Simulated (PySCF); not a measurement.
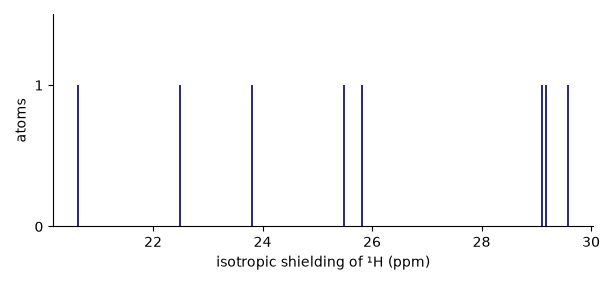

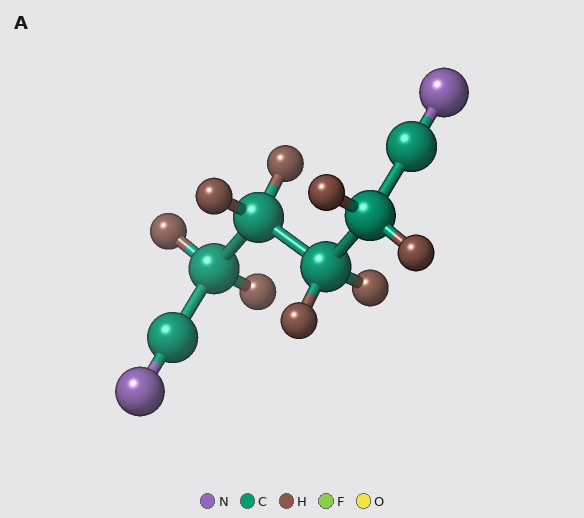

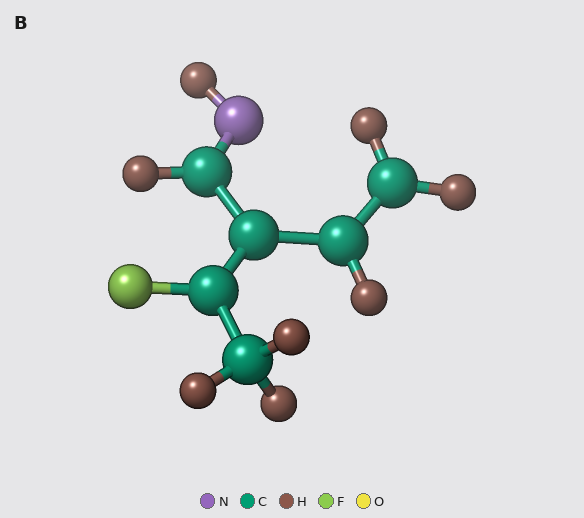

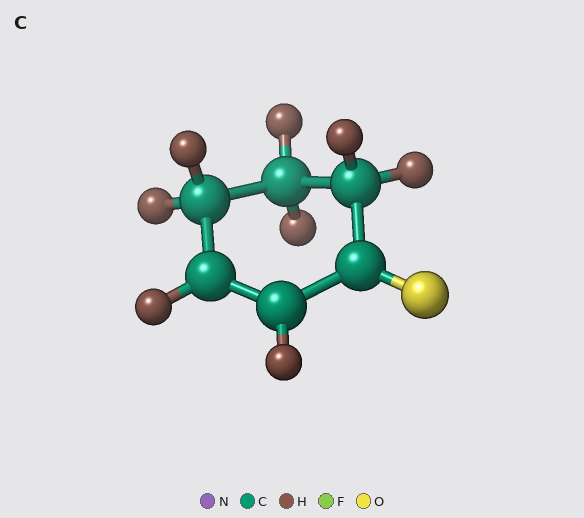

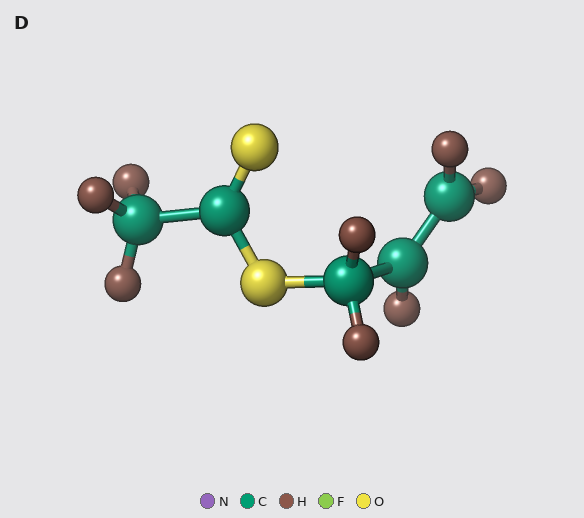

The sticks are computed shieldings of one of the molecules, for one fixed geometry (GFN2-xTB) with near-equal lines merged to their mean. Low shielding means a high chemical shift. Method: GIAO PBE0/pcSseg-1 NMR shielding, non-relativistic, gas phase (PySCF 2.14.0).

### Match the spectrum to a structure.

B, `[H]/N=C/C(C=C)=C(/C)F`. Its 8 H atoms give lines at 20.62, 22.48, 23.81, 25.49, 25.81, 29.10, 29.18, 29.59 ppm.

Run times: 4 timed runs behind this (PBE0/pcSseg-1 NMR shielding; inputs of 15 to 16 atoms) needed 17 to 22 s of wall time each, on one thread (processor not recorded).
